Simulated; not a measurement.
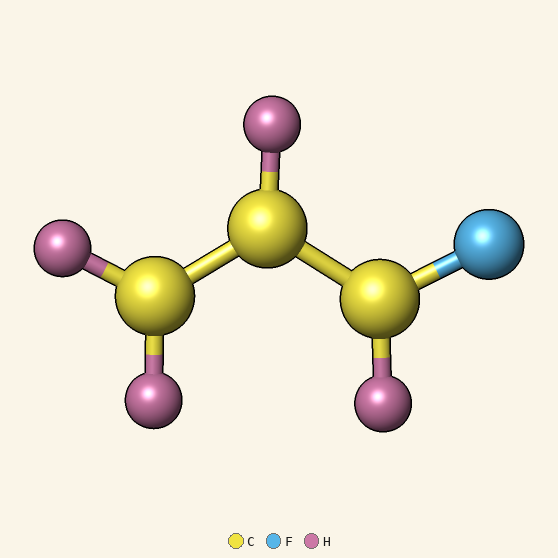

State: charge +1, singlet. The geometry was computed by an optimisation with PBE0-D4/def2-TZVP. No frequency run is at hand to confirm it as a minimum. Method: RKS r2SCAN-D4/def2-TZVPP.

Question: What is the dispersion correction?

Answer: −2.1 kJ/mol.

Time and hardware: the r2SCAN-D4/def2-TZVPP run behind this (8 atoms in its input) took 5 s (wall time) on 2 threads of Arm Neoverse N1. The host was shared, and the program was a development build.
